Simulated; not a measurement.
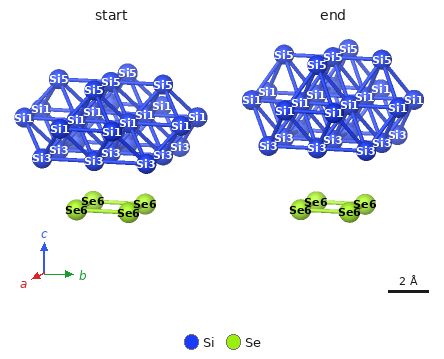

The structure of solid Si₅Se (a generated structure, set up in P4/mmm) before (left) and after (right) a relaxation, at one scale.

A ball-and-stick model of the atoms within 5.0 Å of the atom that moves most (axes of the cell of the calculation), seen slightly off an axis.

Method: DFT PBE, scalar-relativistic, plane waves, PAW. Settings: plane-wave cutoff 420 eV; k-point mesh 14 × 14 × 4; occupations gaussian; smearing width 0.1 eV; no spin polarisation; cell and atoms relaxed; force threshold 0.01 eV/Å; at most 80 steps.

**What changed between the two?**

The largest moves relative to the cell, 0.073 Å, are those of Si3 and Si4. Si3 goes along +c. Se stays in place. Cell: a = b 2.773 → 2.599 Å (−6.3 %), c 12.845 → 15.388 Å (+19.8 %). Volume +5.3 %. Some distances before and after: Si1–Si5 2.677 → 2.866 Å, Si1–Si1 2.773 → 2.599 Å, Se6–Se6 2.773 → 2.599 Å, Si1–Si3 2.666 → 2.773 Å. The space group stays P4/mmm (No. 123). Over 11 accepted moves (14 points after the start) the energy falls by 45.9 meV per atom. Largest force component: 0.13 eV/Å at the start, 0.002 eV/Å at the end. The pressure goes from 0.13 to 0.00 GPa. The line search rejected the trial step at point 5 of the run, counted from 0. The SCF was repeated twice at an unchanged geometry on a basis and grid sized afresh for the cell, which shifted the energy by 1.8 meV per atom at most. Cost: 5.1 min on 1 thread of Arm Neoverse V2, on a shared host, peak memory 0.55 GiB.

Limits of the set-up: without a dispersion correction the spacing of layers or molecules that only dispersion holds together is unreliable.
